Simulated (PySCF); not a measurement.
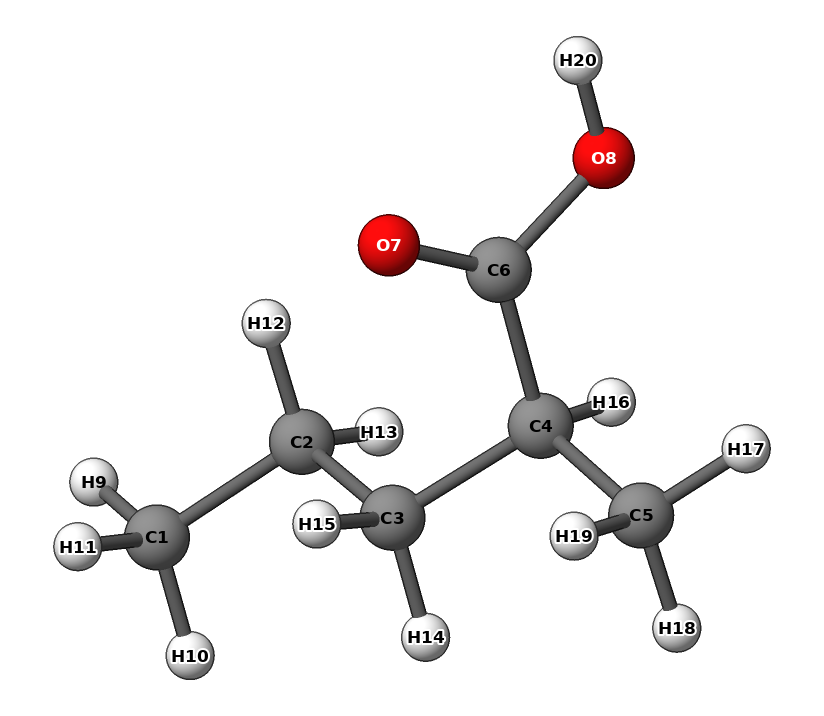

The questions are on isotropic NMR shieldings of the H atoms. Geometry: an end point of a reaction path computed with GFN2-xTB. Properties computed with GIAO PBE0/pcSseg-1 NMR shielding, non-relativistic, gas phase (PySCF 2.14.0).

Give the isotropic NMR shieldings of the H atoms atom by atom.

```
atom  σ (ppm)
  H9    30.50
 H10    30.82
 H11    30.74
 H12    30.33
 H13    30.58
 H14    30.65
 H15    29.82
 H16    29.33
 H17    30.20
 H18    30.49
 H19    30.47
 H20    25.71
```

The PBE0/pcSseg-1 NMR shielding run behind this (20 atoms in its input) needed 36 s on one thread of Intel Xeon Platinum 8488C, with a peak memory of 0.87 GiB. The host was shared with other jobs.
